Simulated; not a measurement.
# H₄OSi···H···HSe: what the fields show

```xyz
9

Si   -0.5858   -0.4970    0.3407
H     0.5595   -1.4660   -0.4902
H    -1.5390   -1.5526   -0.0920
H    -0.1122   -0.7696    1.7113
O    -1.4705    0.8056   -0.0851
H     1.0688   -0.7037   -0.3603
Se    1.6476    1.0584    0.1569
H    -1.0087    1.6402    0.0537
H     1.4404    1.4850   -1.2352
```

A transition-state structure; geometry: PBE0-D4/def2-TZVP.

These are results of an electronic-structure code, RKS PBE0-D4/def2-TZVPP, not measurements.

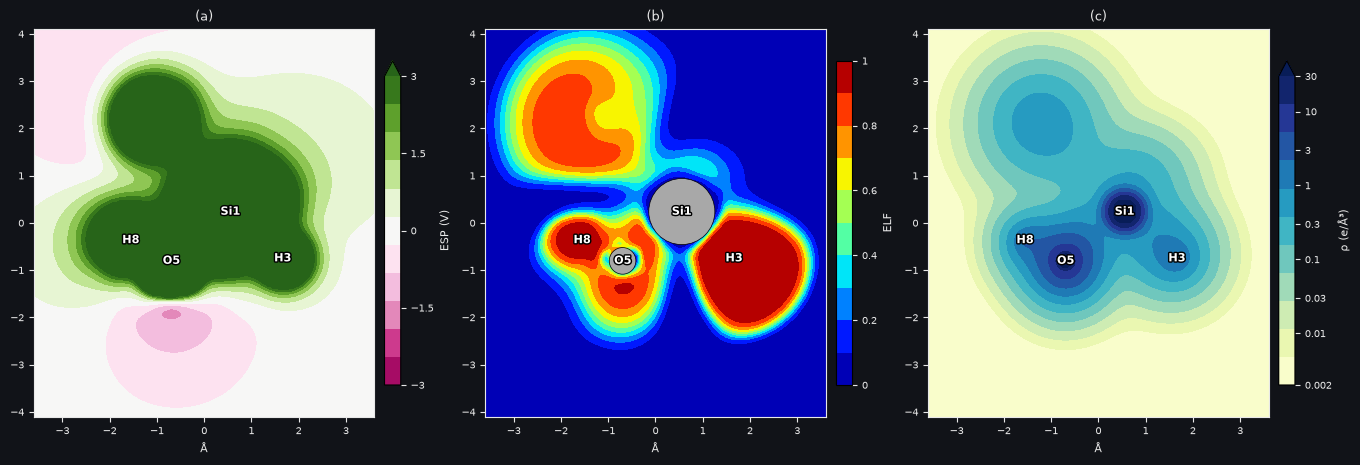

Figure 1. (a) molecular electrostatic potential; (b) ELF; (c) electron density on the plane of atoms Si1, O5 and H8. Grey discs cover the atomic cores in the ELF map.

**What do the fields say about this system?**

- The section cuts through Si, H and O sites.
- Si–O (1.63 Å): ρ at the midpoint is about 1.2 e/Å³; the ELF peaks at about 0.85 between the atoms, as expected for a polar covalent bond.
- O–H (0.96 Å): ρ is about 3.8 e/Å³ halfway; the ELF climbs to about 1 towards the hydrogen, as it does in any bond to H; an ordinary covalent bond to hydrogen.
- Si–H (1.49 Å): ρ is about 0.84 e/Å³ halfway; the ELF climbs to about 1 towards the hydrogen.
- The ELF also peaks beside O5 and Se7, away from the bonds: lone-pair regions.
- Outside the dense part of the complex the potential is most negative (−1.5 V) near O5.

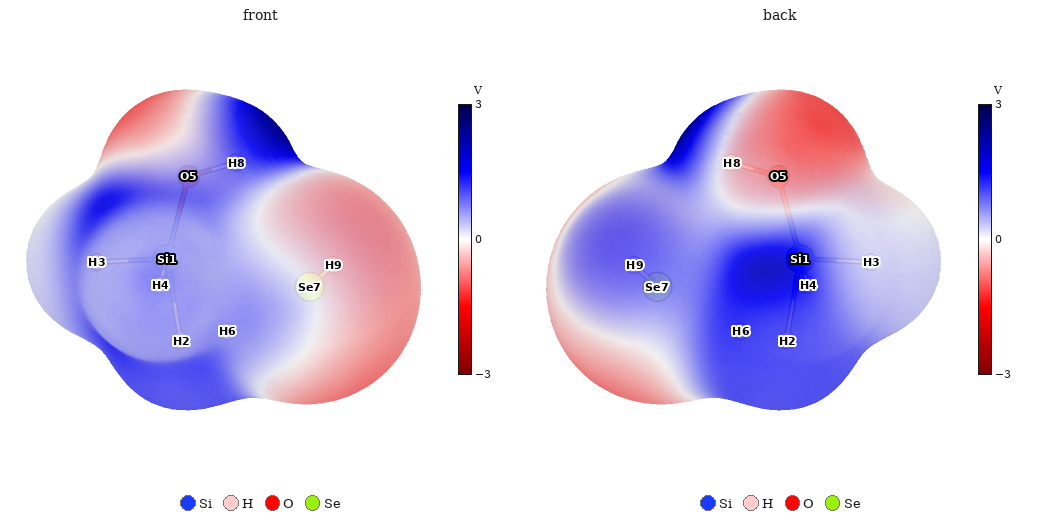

Figure 2. The molecular electrostatic potential painted on the density surface at 0.002 e/bohr³, seen from the front and from behind; the colour scale runs from red (negative) to blue (positive).

**Describe the electrostatic potential map.**

The most negative region (about −1.1 V, or −25 kcal/mol for a unit charge) lies over O5, the most positive (about +2.3 V, or +53 kcal/mol for a unit charge) over H8. O5 is a likely acceptor of a hydrogen bond.

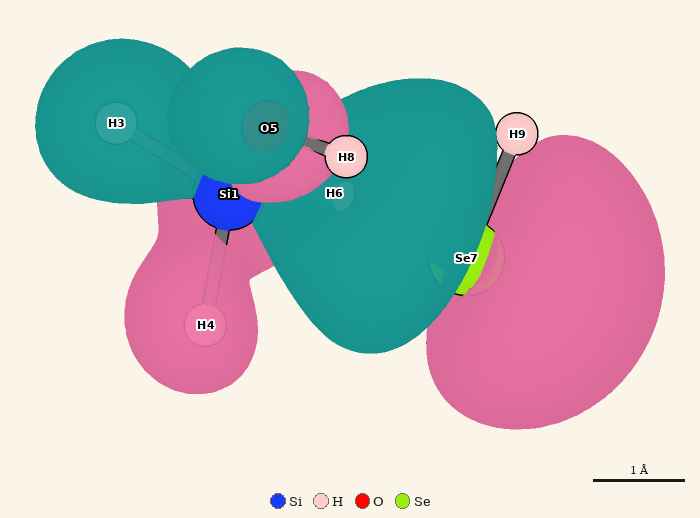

Figure 3. The HOMO−1 at ±0.06 Å⁻³ᐟ² (teal and pink are the two phases), seen from one side.

**What is the character of this orbital?**

It lies mainly on Se7 (about 60 %), Si1 (about 10 %), O5 (about 5 %) and H2 (about 5 %). Its energy is −7.15 eV.

A run of the PBE0-D4/def2-TZVPP calculation behind this (9 atoms in its input) took 2.2 s of wall time on 4 threads of Arm Neoverse V1. Launch command: `dft run in.yaml --threads 4 --pin off --events-out ev --progress --plain --max-ram 9574MiB`. The host was shared with other jobs. The program was a development build.
